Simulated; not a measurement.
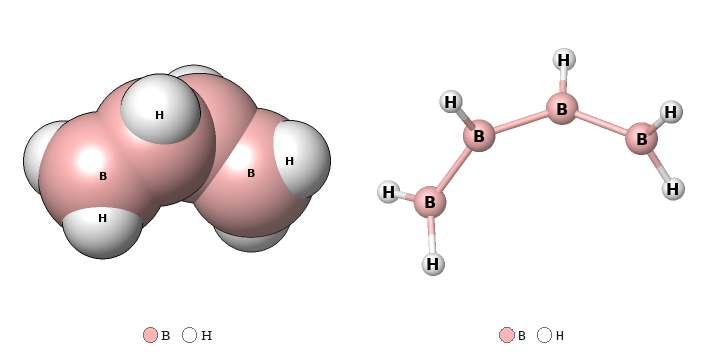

(Drawn from a calculation with the program.)

Both panels show the same species.

> Count the atoms of each element.

B4H6, 10 atoms: 4 boron and 6 hydrogen.

> Does it have rings?

It has no ring.

> How many sets of symmetry-equivalent atoms are there?

5: 2 B, 2 B, 2 H, 2 H, 2 H.

Cost: a run of the PBE0-D4/def2-TZVP relaxation behind this (10 atoms in its input) took 24 s of wall time on 2 threads of Arm Neoverse V2. The host was shared, so the time is rough. The program was a development build.
